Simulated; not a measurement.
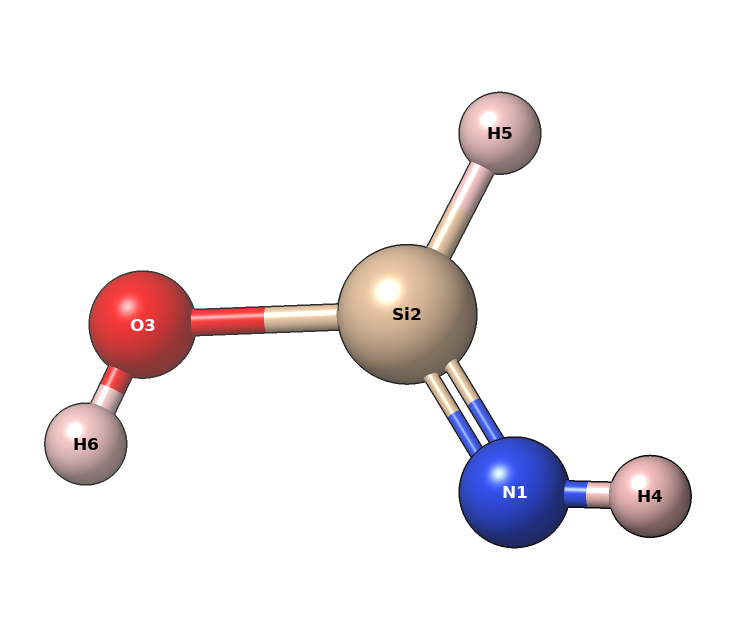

Simulated data, not a measurement (program: the program).

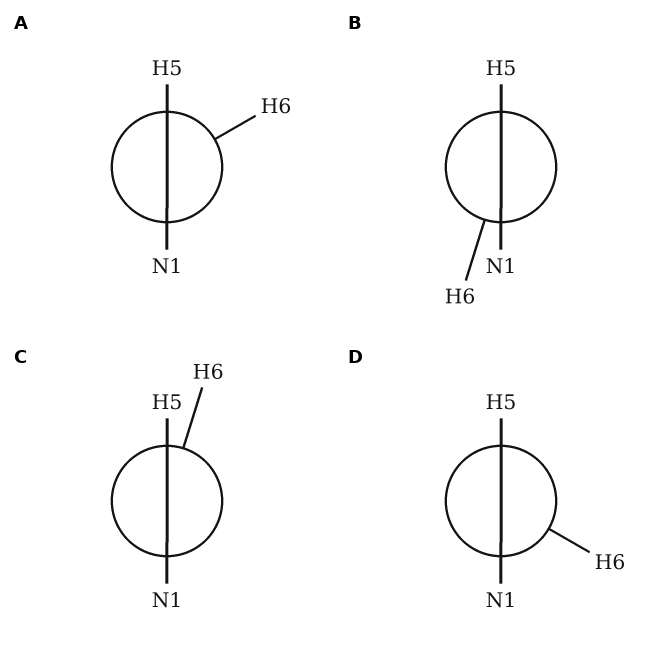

Atoms fade into the background with distance from the viewer. Bonds that would overlap in a projection are set slightly apart. Geometry: moved along internal coordinates away from the minimum.

### Which Newman projection shows the view along Si2–O3, with Si2 in front?

B. The torsion angle N1–Si2–O3–H6 is 0°, synperiplanar (eclipsed).

Run time: the PBE-D4/def2-TZVPP run behind this (6 atoms in its input) took 1.7 s on 2 threads (processor not recorded). The program was a development build.
